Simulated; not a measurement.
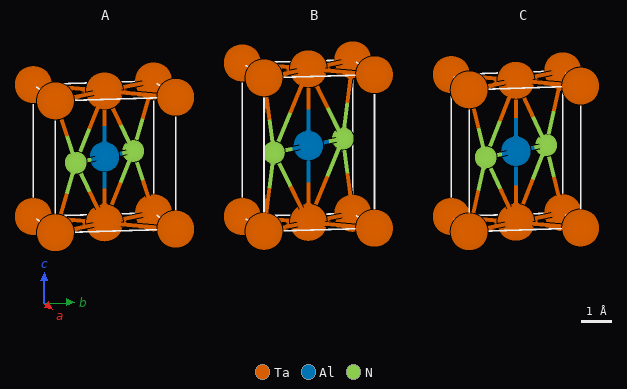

3 geometries from one relaxation of solid Ta2AlN2 (a generated structure, set up in Cmmm) (coarse preliminary run), in shuffled order. The picture is a ball-and-stick view of the cell of the calculation, seen slightly off an axis.

Theory: DFT PBE, scalar-relativistic, plane waves, PAW. (plane-wave cutoff 420 eV; k-point mesh 4 × 4 × 4; occupations gaussian; smearing width 0.1 eV; no spin polarisation; cell and atoms relaxed; force threshold 0.04 eV/Å; at most 70 steps)

Order the frames from highest to lowest energy.

A, C, B. They are steps 0, 4, 16, at +2.988 eV per cell of the calculation, +2.289 eV per cell of the calculation relative to the last. The largest moves relative to the cell, 0.52 Å, are those of N atoms. Ta and Al stay in place. The volume changes by −2.3 %, with a = b 4.197 → 3.844 Å (−8.4 %), c 4.529 → 5.273 Å (+16.4 %), γ 92.3° → 90.9°. Among the contacts that change: N–N 2.507 → 1.220 Å, N–Ta 2.877 → 3.388 Å, Al–Ta 2.265 → 2.636 Å, Al–N 1.774 → 2.128 Å. New near contacts form: N–N (2.51 → 1.22 Å). Bond angles that change, for instance: Ta–N–Ta 122.1° → 153.9°, Ta–N–Al 119.0° → 103.0°. The space group stays Cmmm (No. 65). The energy falls by 2.988 eV per cell of the calculation in 12 accepted moves (16 points after the start). The largest force component goes from 1.4 to 0.012 eV/Å. Pressure: −3.79 GPa at the start and 0.01 GPa at the end. The line search rejected the trial step at point 7 of the run, counted from 0. At 3 points the geometry stayed and the basis and grid were re-selected for the new cell (energy shift of 39.4 meV per cell of the calculation at most each time). The run took 48 s on 1 thread of Intel(R) Xeon(R) Processor @ 2.70GHz, with other jobs on the host, peak memory 0.39 GiB.

Limits of the set-up: the k-point mesh may be coarse for a cell with partly filled bands.
